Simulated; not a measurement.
# Minibands of MoSe2/WSe2 superlattices, part 4 of 6

Wanted: band edges and complex bands along the stacking of MoSe2/WSe2. The crystals are MoSe2 3R layers and WSe2 3R layers, on a common net of side 3.3 Å (+0.0 % and +0.0 % against typed lattice constants near PBE's). Layer spacings come from each crystal relaxed along the normal on that net, and the joins take the mean spacing. The stacks are then relaxed. The first steps treat the bulk crystals alone.

PBE+D3(BJ) DFT, plane waves, PAW files (the session's first sound run).

So far, gap on path (eV): step 3 (the bulk crystal and its band edges, crystal MoSe2 3R layers) 0.727; step 5 (the bulk crystal and its band edges, crystal WSe2 3R layers) 0.895; step 7 (band edges of the superlattice, atomic layers of each crystal 3×3) 0.793.

The structure was built from a prototype and need not be the compound's stable phase.

### 9. Relaxation, stack MoSe2 6 / WSe2 6, atomic layers of each crystal 6×6

This step: PBE+D3(BJ) DFT, plane waves, PAW files.

System of this step: MoSe2 (6) / WSe2 (6). The cell holds 12 atoms: 8 Se, 2 Mo and 2 W. Cell: a = 3.300 Å, b = 3.300 Å, c = 25.416 Å, α = 86.3°, β = 93.7°, γ = 120.0°. Regions: 0: MoSe2, 6 atoms (4 Se and 2 Mo); 1: WSe2, 6 atoms (4 Se and 2 W). The structure's axis is c.

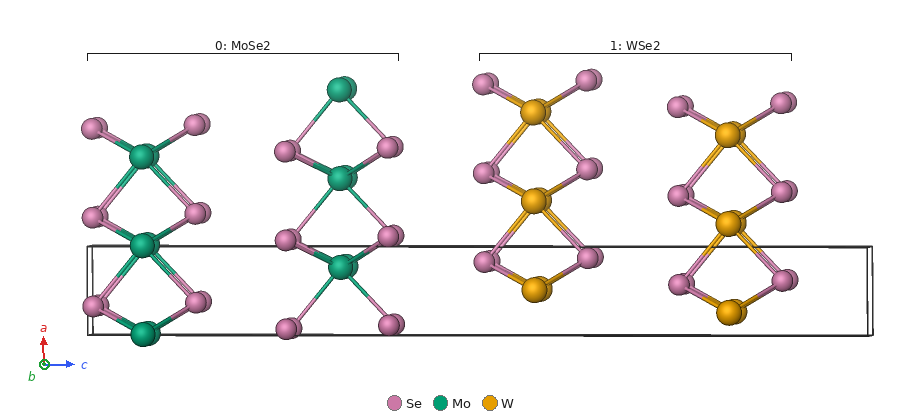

The cell of this step (selenium pink, molybdenum teal, tungsten orange). Bonds to atoms that aren't drawn are left out. 3×2×1 cells are drawn.

The stack is relaxed at a fixed cell, since the spacings at the joins were only estimated. The total length stays as laid.

Contents of input.yaml:

```yaml
crystal:
  lattice:
    - [3.3, 0.0, 0.0]
    - [-1.65, 2.8578838325, 0.0]
    - [-1.65, 0.9526279442, 25.3446773083]
  atoms:
    - { symbol: Se, position: [0.3333333333, 0.6666666667, 0.0] }
    - { symbol: Mo, position: [0.0218786282, -0.0218786282, 0.0656358847] }
    - { symbol: Se, position: [0.3771202753, 0.6228797247, 0.1313608259] }
    - { symbol: Se, position: [0.0829859431, -0.0829859431, 0.2489578292] }
    - { symbol: Mo, position: [0.771531238, 0.228468762, 0.3145937139] }
    - { symbol: Se, position: [0.126772885, -0.126772885, 0.3803186551] }
    - { symbol: Se, position: [0.8328443802, 0.1671556198, 0.4985331405] }
    - { symbol: W, position: [0.5215332715, 0.4784667285, 0.5645998145] }
    - { symbol: Se, position: [0.8769144479, 0.1230855521, 0.6307433437] }
    - { symbol: Se, position: [0.5831917704, 0.4168082296, 0.7495753113] }
    - { symbol: W, position: [0.2718806618, -0.2718806618, 0.8156419853] }
    - { symbol: Se, position: [0.6272618382, 0.3727381618, 0.8817855146] }
kpoints:
  mp_grid: { grid: [8, 8, 2] }
scf:
  occupations: { method: fixed }
  max_iter: 120
hamiltonian:
  xc: pbe
  dispersion: d3bj
output:
  eigenvalues: false
  forces: true
relax:
  f_tol: 0.02
  max_steps: 40
```

On the command line:

```
> dft run input.yaml --threads 8 --pin off --max-ram 20480MiB --backend cpu --events-out ev --progress --plain --runs-dir out
```

Numbers of over 12 decimals in the logs are rounded to 6 here.

Log:

```text
[...]
Crystal: 12 atoms, lattice volume = 239.026 Å³
Basis set: ecut = 420 eV, 4735 PW (Γ), exchange–correlation on 48×48×360 points (8 copies of the dense FFT grid, shifted against one another)
Bands: 111, of which v1, the nominal top of the filled ones, is band 92 counted from 1 (91 counted from 0)
Symmetry: 2 space group operations
k-points: 42 of 128 (time reversal used)
[...]
SCF iter   1: F=—  HF=-74447.142120 eV  |F-HF|=—  |Δ(HF+E_count)|=         —  Δρ=4.76e-3  dr2=6.33e-2  ethr=1.77e-3  ⟨swp⟩=4.8  Hψ=13594  notcnv=0  defer=643
[...]
SCF iter   7: F=-74447.160606 eV  HF=-74447.160606 eV  |F-HF|=1.60e-7  |Δ(HF+E_count)|=   2.02e-6  Δρ=1.68e-5  dr2=9.22e-7  ethr=5.43e-9  ⟨swp⟩=4.0  Hψ=15773  notcnv=0
SCF 1 converged in 7 iterations: F = -74447.160606 eV  dr2 = 9.22e-7
[...]
relax step   1: F+E_penalty+E_count = -74447.16060596 eV  Δ(F+E_penalty+E_count) = +0.000e0 eV  max|allowed force component| = 4.392e-3 eV/Å  Δτ_max = 0.0000 Å  (7 SCF iters, dr2 threshold 1.00e-5 eV, accepted)
[...]
SCF iter   4: F=-74447.160606 eV  HF=-74447.160606 eV  |F-HF|=5.41e-9  |Δ(HF+E_count)|=   1.09e-7  Δρ=1.16e-6  dr2=8.49e-9  ethr=5.43e-11  ⟨swp⟩=4.0  Hψ=14851  notcnv=0
SCF 2 converged in 4 iterations: F = -74447.160606 eV  dr2 = 8.49e-9
relax step   2: F+E_penalty+E_count = -74447.16060641 eV  Δ(F+E_penalty+E_count) = -4.561e-7 eV  max|allowed force component| = 4.294e-3 eV/Å  Δτ_max = 0.0000 Å  (4 SCF iters, accepted)
SCF converged after 4 iterations
Free energy (F): -74447.160606 eV
[...]
Internal energy: -74447.160606 eV  (E = F + TS)
E sigma→0 (E₀):  -74447.160606 eV
Fermi energy:    13.084766 eV
[...]
--- Forces (eV/Å), atoms counted from 1 ---
  atom   1  Se    -0.00000122     0.00000071     0.00242697
  atom   2  Mo     0.00000052    -0.00000030    -0.00403130
  atom   3  Se     0.00000067    -0.00000039     0.00038086
  atom   4  Se    -0.00000117     0.00000067     0.00051111
  atom   5  Mo     0.00000051    -0.00000030     0.00097717
  atom   6  Se     0.00000070    -0.00000040    -0.00422442
  atom   7  Se    -0.00000106     0.00000061    -0.00179962
  atom   8  W      0.00000038    -0.00000022     0.00315740
  atom   9  Se     0.00000074    -0.00000043     0.00099133
  atom  10  Se    -0.00000111     0.00000064    -0.00106552
  atom  11  W      0.00000034    -0.00000019    -0.00162712
  atom  12  Se     0.00000072    -0.00000042     0.00429310
  max |Σ_I F_I| component: 1.01e-5 eV/Å
--- Relaxed structure (2 steps of the walk, 2 accepted, 0 SCFs on fresh bases) ---
  F+E_penalty+E_count = -74447.16060641 eV   max|allowed force component| = 4.294e-3 eV/Å
  atoms:
    - { symbol: Se, position: [0.333333, 0.666667, 0] }
    - { symbol: Mo, position: [0.021879, -0.021879, 0.0656358847] }
    - { symbol: Se, position: [0.377120, 0.6228797247, 0.1313608259] }
    - { symbol: Se, position: [0.082986, -0.082986, 0.248958] }
    - { symbol: Mo, position: [0.771531, 0.228469, 0.3145937139] }
    - { symbol: Se, position: [0.126773, -0.126773, 0.3803186551] }
    - { symbol: Se, position: [0.832844, 0.167156, 0.498533] }
    - { symbol: W, position: [0.521533, 0.4784667285, 0.5645998145] }
    - { symbol: Se, position: [0.8769144479, 0.1230855521, 0.630743] }
    - { symbol: Se, position: [0.583192, 0.416808, 0.7495753113] }
    - { symbol: W, position: [0.271881, -0.271881, 0.815642] }
    - { symbol: Se, position: [0.6272618382, 0.372738, 0.8817855146] }
[...]
```

Elapsed: 15 s, on 8 threads of Arm Neoverse V2, shared host; peak memory 1.8 GiB.

No atom moved by 0.005 Å in the relaxation.

This step gave:

| Property | Result |
| --- | --- |
| free energy | -74447.1606 eV |

The largest force component on a free atom ends at 0.0043 eV/Å.

### 10. Band edges of the superlattice, atomic layers of each crystal 6×6

This step: PBE DFT, plane waves, PAW files.

Another period, with its own band edges.

input.yaml: that of step 9 with these lines changed.

```diff
@@ -20,2 +20,3 @@
   mp_grid: { grid: [8, 8, 2] }
+  band_path: { path: [VBM, CBM], npoints: 24 }
 scf:
@@ -25,8 +26,6 @@
   xc: pbe
-  dispersion: d3bj
 output:
-  eigenvalues: false
-  forces: true
-relax:
-  f_tol: 0.02
-  max_steps: 40
+  eigenvalues: true
+  write_potential: true
+  write_density: true
+  volumetric_format: npy
```

Log:

```text
[...]
Crystal: 12 atoms, lattice volume = 239.026 Å³
Basis set: ecut = 420 eV, 4735 PW (Γ)
Bands: 111, of which v1, the nominal top of the filled ones, is band 92 counted from 1 (91 counted from 0)
Symmetry: 2 space group operations
k-points: 42 of 128 (time reversal used)
[...]
SCF iter   1: F=—  HF=-74441.448233 eV  |F-HF|=—  |Δ(HF+E_count)|=         —  Δρ=4.76e-3  dr2=6.33e-2  ethr=1.77e-3  ⟨swp⟩=4.8  Hψ=14242  notcnv=0  defer=636
[...]
SCF iter   9: F=-74441.467016 eV  HF=-74441.467016 eV  |F-HF|=1.47e-8  |Δ(HF+E_count)|=   6.03e-8  Δρ=2.52e-6  dr2=3.97e-8  ethr=5.43e-11  ⟨swp⟩=9.4  Hψ=16831  notcnv=0
SCF 1 converged in 9 iterations: F = -74441.467016 eV  dr2 = 3.97e-8
[...]
SCF converged after 9 iterations
Free energy (F): -74441.467016 eV
[...]
Internal energy: -74441.467016 eV  (E = F + TS)
E sigma→0 (E₀):  -74441.467016 eV
Fermi energy:    13.084794 eV
[...]
--- Band table (eV; the first three rows and the last of 42) ---
  k-point 0: bands = [... 88 lower, 12.2848, 12.8933, 12.8986, 13.0848, 15.3228, 15.3228, 15.4031, 15.4031, ... 15 higher]
  k-point 1: bands = [... 88 lower, 12.5564, 12.6740, 13.0085, 13.0667, 15.3231, 15.3231, 15.4022, 15.4022, ... 15 higher]
  k-point 2: bands = [... 88 lower, 12.3273, 12.5842, 12.5944, 12.6746, 14.8824, 14.9592, 14.9798, 15.1714, ... 15 higher]
  k-point 41: bands = [... 88 lower, 11.7944, 11.8619, 11.8886, 11.9523, 14.4386, 14.4703, 14.8098, 14.9023, ... 15 higher]
```

Run time: 2 min. Hardware: 8 threads; peak memory 2.2 GiB.

Numbers from this step:

```yaml
free_energy: -74441.4670 eV
gap_on_the_k_mesh: 0.8704 eV
gap_on_path: 0.7732 eV, by band count; negative where bands overlap
edge_places_on_path: 0, 0.7190 1/A along the path
```

The electronic bands at the labelled points (eV, zero at the Fermi level (highest filled level under fixed occupations); v1 is the highest filled band, c1 the lowest empty one):

| point | v4 | v3 | v2 | v1 | c1 | c2 | c3 | c4 |
| --- | --- | --- | --- | --- | --- | --- | --- | --- |
| VBM | -0.80 | -0.19 | -0.19 | 0.00 | 2.24 | 2.24 | 2.32 | 2.32 |
| CBM | -1.27 | -1.22 | -1.16 | -1.10 | 0.77 | 1.17 | 1.22 | 1.52 |

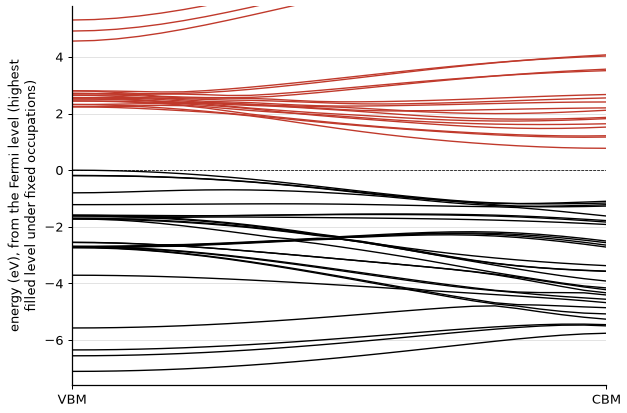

Electronic bands along the path; lines of filled and empty bands in two colours.

The searched edges give 0.773 eV, under the 0.870 eV of the mesh, which misses an edge.

Between step 7 and this run (12 atoms and atomic layers of each crystal 6×6) the value for the gap on path moves from 0.793 eV to 0.773 eV.

### 11. Minibands and complex bands along the stacking, atomic layers of each crystal 6×6

This step: PBE DFT, plane waves, PAW files; complex bands by layer matching along the plane's normal.

The whole cell is now the period, so open channels are minibands and Im kz is the decay through the stack.

input.yaml: that of step 10 with these lines changed.

```diff
@@ -20,3 +20,2 @@
   mp_grid: { grid: [8, 8, 2] }
-  band_path: { path: [VBM, CBM], npoints: 24 }
 scf:
@@ -28,4 +27,6 @@
   eigenvalues: true
-  write_potential: true
-  write_density: true
-  volumetric_format: npy
+  transmission:
+    leads: [[0, 0]]
+    kpoints: [[0.0, 0.0], [0.1901, -0.3776]]
+    e_range: [-1.5, 2.27]
+    de: 0.05
```

Log:

```text
[...]
Crystal: 12 atoms, lattice volume = 239.026 Å³
Basis set: ecut = 420 eV, 4735 PW (Γ)
Bands: 111, of which v1, the nominal top of the filled ones, is band 92 counted from 1 (91 counted from 0)
Symmetry: 2 space group operations
k-points: 42 of 128 (time reversal used)
[...]
SCF iter   1: F=—  HF=-74441.448233 eV  |F-HF|=—  |Δ(HF+E_count)|=         —  Δρ=4.76e-3  dr2=6.33e-2  ethr=1.77e-3  ⟨swp⟩=4.8  Hψ=14242  notcnv=0  defer=636
[...]
SCF iter   9: F=-74441.467016 eV  HF=-74441.467016 eV  |F-HF|=1.47e-8  |Δ(HF+E_count)|=   6.03e-8  Δρ=2.52e-6  dr2=3.97e-8  ethr=5.43e-11  ⟨swp⟩=9.4  Hψ=16831  notcnv=0
SCF 1 converged in 9 iterations: F = -74441.467016 eV  dr2 = 3.97e-8
[...]
transmission: 40 of 80 steps passed
transmission: 80 of 80 steps passed
SCF converged after 9 iterations
Free energy (F): -74441.467016 eV
[...]
Internal energy: -74441.467016 eV  (E = F + TS)
E sigma→0 (E₀):  -74441.467016 eV
Fermi energy:    13.084794 eV
[...]
--- Band table (eV; the first three rows and the last of 42) ---
  k-point 0: bands = [... 88 lower, 12.2848, 12.8933, 12.8986, 13.0848, 15.3228, 15.3228, 15.4031, 15.4031, ... 15 higher]
  k-point 1: bands = [... 88 lower, 12.5564, 12.6740, 13.0085, 13.0667, 15.3231, 15.3231, 15.4022, 15.4022, ... 15 higher]
  k-point 2: bands = [... 88 lower, 12.3273, 12.5842, 12.5944, 12.6746, 14.8824, 14.9592, 14.9798, 15.1714, ... 15 higher]
  k-point 41: bands = [... 88 lower, 11.7944, 11.8619, 11.8886, 11.9523, 14.4386, 14.4703, 14.8098, 14.9023, ... 15 higher]
--- Transmission ---
  basis      : 85 plane waves across, 40 finite elements along
  points     : 2, as listed
[...]
crystal 0  : Se8W2Mo2, at the sites [0, 0], period 25.3447 Å: whole cells are its period
[...]
channels       : 0.000000e0 a spin
[...]
slowest decay  : 0.1803 /Å at (0.1901, -0.3776)
```

Run time: 20 s. Hardware: 8 threads; peak memory 1.8 GiB; 2.5 min of CPU time.

Numbers from this step:

```yaml
decay_constant_at_the_filling_level_zone_centre: 0.5306 Å⁻¹
decay_constant_at_the_filling_level_slowest_listed_point: 0.1803 Å⁻¹
```

Lower lead, k parallel (0, 0); values up to 0.7111 1/Å, a degenerate pair printed once or twice; energies at which all values exceed this have no row. Table of Im kz of the slowest decaying states by energy, zero at the highest filled level on the SCF mesh:

| energy (eV) | decay 1 (Å⁻¹) | decay 2 (Å⁻¹) | decay 3 (Å⁻¹) | decay 4 (Å⁻¹) |
| --- | --- | --- | --- | --- |
| -1.5000 | 0.393 | - | - | - |
| -1.2500 | 0.552 | - | - | - |
| -1.0000 | 0.0428 | 0.622 | - | - |
| -0.7500 | 0.661 | - | - | - |
| -0.5000 | 0.0172 | 0.684 | - | - |
| -0.2500 | 0.697 | - | - | - |
| 0.0000 | 0.00182 | 0.702 | - | - |
| 0.2500 | 0.421 | 0.587 | 0.701 | - |
| 0.5000 | 0.536 | 0.694 | - | - |
| 0.7500 | 0.554 | 0.683 | - | - |
| 1.0000 | 0.565 | 0.667 | - | - |
| 1.2500 | 0.458 | 0.646 | 0.685 | 0.703 |
| 1.5000 | 0.424 | 0.619 | 0.651 | - |
| 1.7500 | 0.404 | 0.580 | 0.589 | - |
| 2.0000 | 0.388 | 0.476 | 0.547 | - |
| 2.2500 | 0.198 | 0.375 | 0.498 | - |

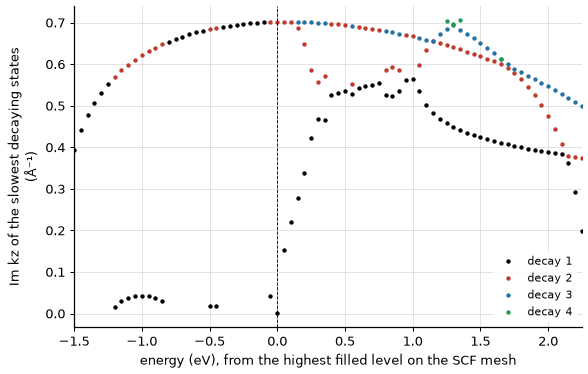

Im kz of the slowest decaying states against energy.

Lower lead, k parallel (0.1901, -0.3776); values up to 0.7111 1/Å, a degenerate pair printed once or twice; energies at which all values exceed this have no row. Im kz of the slowest decaying states against energy, zero at the highest filled level on the SCF mesh:

| energy (eV) | decay 1 (Å⁻¹) | decay 2 (Å⁻¹) | decay 3 (Å⁻¹) |
| --- | --- | --- | --- |
| -1.5000 | 0.141 | 0.403 | 0.412 |
| -1.2500 | 0.133 | 0.231 | 0.327 |
| -1.0000 | 0.195 | 0.315 | 0.387 |
| -0.7500 | 0.241 | 0.393 | 0.412 |
| -0.5000 | 0.252 | 0.429 | 0.435 |
| -0.2500 | 0.251 | 0.441 | 0.463 |
| 0.0000 | 0.239 | 0.451 | 0.486 |
| 0.2500 | 0.214 | 0.459 | 0.506 |
| 0.5000 | 0.169 | 0.467 | 0.531 |
| 0.7500 | 0.0555 | 0.480 | 0.577 |
| 1.0000 | 0.545 | 0.611 | - |
| 1.2500 | 0.446 | 0.625 | - |
| 1.5000 | 0.0338 | 0.270 | 0.440 |
| 1.7500 | 0.257 | 0.359 | - |
| 2.0000 | 0.154 | 0.159 | 0.321 |
| 2.2500 | 0.061 | 0.162 | 0.359 |

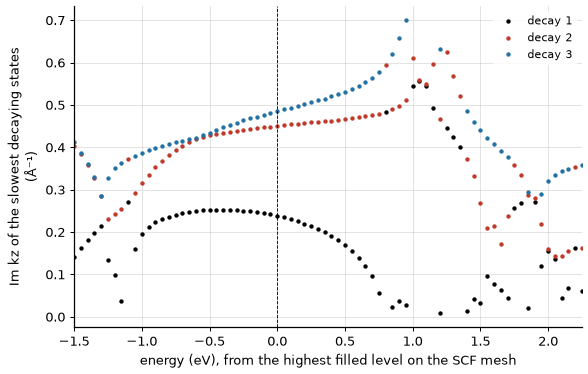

Im kz of the slowest decaying states, plotted against energy.

At the listed wavevectors the last open channel is at -0.10 eV and the next at +0.80 eV on the grid. At +0.45 eV, the grid energy nearest the filling level (the middle of the gap on the SCF mesh), the slowest state at the listed wavevectors decays with κ = 0.180 Å⁻¹, its amplitude falling by e over 5.5 Å.

### 12. Relaxation, stack MoSe2 9 / WSe2 9, atomic layers of each crystal 9×9

This step: PBE+D3(BJ) DFT, plane waves, PAW files.

System of this step: MoSe2 (9) / WSe2 (9). The cell holds 18 atoms: 12 Se, 3 Mo and 3 W. Cell: a = 3.300 Å, b = 3.300 Å, c = 38.017 Å, α = 90.0°, β = 90.0°, γ = 120.0°. Regions: 0: MoSe2, 9 atoms (6 Se and 3 Mo); 1: WSe2, 9 atoms (6 Se and 3 W). The structure's axis is c.

The stack is relaxed at a fixed cell, since the spacings at the joins were only estimated. The total length stays as laid.

Contents of input.yaml:

```yaml
crystal:
  lattice:
    - [3.3, 0.0, 0.0]
    - [-1.65, 2.8578838325, 0.0]
    - [0.0, 0.0, 38.0170159625]
  atoms:
    - { symbol: Se, position: [0.3333333333, 0.6666666667, 0.0] }
    - { symbol: Mo, position: [0.0, 0.0, 0.0437572565] }
    - { symbol: Se, position: [0.3333333333, 0.6666666667, 0.087573884] }
    - { symbol: Se, position: [0.0, 0.0, 0.1659718861] }
    - { symbol: Mo, position: [0.6666666667, 0.3333333333, 0.2097291426] }
    - { symbol: Se, position: [0.0, 0.0, 0.2535457701] }
    - { symbol: Se, position: [0.6666666667, 0.3333333333, 0.3319437722] }
    - { symbol: Mo, position: [0.3333333333, 0.6666666667, 0.3757010287] }
    - { symbol: Se, position: [0.6666666667, 0.3333333333, 0.4195176562] }
    - { symbol: Se, position: [0.3333333333, 0.6666666667, 0.4983273131] }
    - { symbol: W, position: [0.0, 0.0, 0.5423717624] }
    - { symbol: Se, position: [0.3333333333, 0.6666666667, 0.5864674486] }
    - { symbol: Se, position: [0.0, 0.0, 0.6656887603] }
    - { symbol: W, position: [0.6666666667, 0.3333333333, 0.7097332097] }
    - { symbol: Se, position: [0.0, 0.0, 0.7538288958] }
    - { symbol: Se, position: [0.6666666667, 0.3333333333, 0.8330502076] }
    - { symbol: W, position: [0.3333333333, 0.6666666667, 0.8770946569] }
    - { symbol: Se, position: [0.6666666667, 0.3333333333, 0.9211903431] }
kpoints:
  mp_grid: { grid: [8, 8, 2] }
scf:
  occupations: { method: fixed }
  max_iter: 120
hamiltonian:
  xc: pbe
  dispersion: d3bj
output:
  eigenvalues: false
  forces: true
relax:
  f_tol: 0.02
  max_steps: 40
```

Log:

```text
[...]
Crystal: 18 atoms, lattice volume = 358.539 Å³
Basis set: ecut = 420 eV, 7099 PW (Γ), exchange–correlation on 48×48×512 points (8 copies of the dense FFT grid, shifted against one another)
Bands: 166, of which v1, the nominal top of the filled ones, is band 138 counted from 1 (137 counted from 0)
Symmetry: 6 space group operations
[...]
k-points: 20 of 128 (time reversal used)
[...]
- { symbol: W, position: [0.0, 0.0, 0.542372] }
    - { symbol: Se, position: [0.333333, 0.666667, 0.586467] }
    - { symbol: Se, position: [0.0, 0.0, 0.6656887603] }
    - { symbol: W, position: [0.666667, 0.333333, 0.709733] }
    - { symbol: Se, position: [0.0, 0.0, 0.753829] }
    - { symbol: Se, position: [0.666667, 0.333333, 0.833050] }
    - { symbol: W, position: [0.333333, 0.666667, 0.8770946569] }
    - { symbol: Se, position: [0.666667, 0.333333, 0.921190] }
[...]
[key lines of the parts left out:]
SCF converged after 4 iterations
Free energy (F): -111670.741242 eV
Fermi energy:    13.090883 eV
```

Elapsed: 22 s, on 8 threads; peak memory 2.6 GiB.

No atom moved by 0.005 Å in the relaxation.

The largest force component on a free atom ends at 0.0043 eV/Å.

### 13. Band edges of the superlattice, atomic layers of each crystal 9×9

This step: PBE DFT, plane waves, PAW files.

Another period, with its own band edges.

input.yaml: that of step 12 with these lines changed.

```diff
@@ -26,2 +26,3 @@
   mp_grid: { grid: [8, 8, 2] }
+  band_path: { path: [VBM, CBM], npoints: 24 }
 scf:
@@ -31,8 +32,6 @@
   xc: pbe
-  dispersion: d3bj
 output:
-  eigenvalues: false
-  forces: true
-relax:
-  f_tol: 0.02
-  max_steps: 40
+  eigenvalues: true
+  write_potential: true
+  write_density: true
+  volumetric_format: npy
```

Log:

```text
[...]
Crystal: 18 atoms, lattice volume = 358.539 Å³
Basis set: ecut = 420 eV, 7099 PW (Γ)
Bands: 166, of which v1, the nominal top of the filled ones, is band 138 counted from 1 (137 counted from 0)
Symmetry: 6 space group operations
[...]
k-points: 20 of 128 (time reversal used)
[...]
--- Band table (eV; the first three rows and the last of 20) ---
  k-point 0: bands = [... 134 lower, 12.7338, 12.9905, 13.0061, 13.0909, 15.3093, 15.3093, 15.3565, 15.3565, ... 24 higher]
  k-point 1: bands = [... 134 lower, 12.8768, 12.9146, 13.0380, 13.0874, 15.3093, 15.3093, 15.3564, 15.3564, ... 24 higher]
  k-point 2: bands = [... 134 lower, 12.5341, 12.6138, 12.6399, 12.6825, 14.8701, 14.9266, 14.9513, 14.9759, ... 24 higher]
  k-point 19: bands = [... 134 lower, 12.4549, 12.5286, 12.5604, 12.5920, 14.1445, 14.1664, 14.1848, 14.5281, ... 24 higher]
[key lines of the parts left out:]
SCF converged after 9 iterations
Free energy (F): -111662.200706 eV
Fermi energy:    13.090923 eV
```

It took 3.2 min on 8 threads; peak memory 3.5 GiB.

The searched edges give 0.748 eV, under the 0.840 eV of the mesh, which misses an edge.

Between step 7 and this run (18 atoms and atomic layers of each crystal 9×9) the value for the gap on path moves from 0.793 eV to 0.748 eV.

(Part 4 of 6 ends here.)

[Logs are printed without paths, hosts, clocks, repeated set-up lines and the standing remarks that a program may print on its own settings, such as how far it seeks lower states.]

[Hosts, paths, dates, database ids (printed as entryN), source tags and the programs' standing remarks are cut or masked in the printed files.]
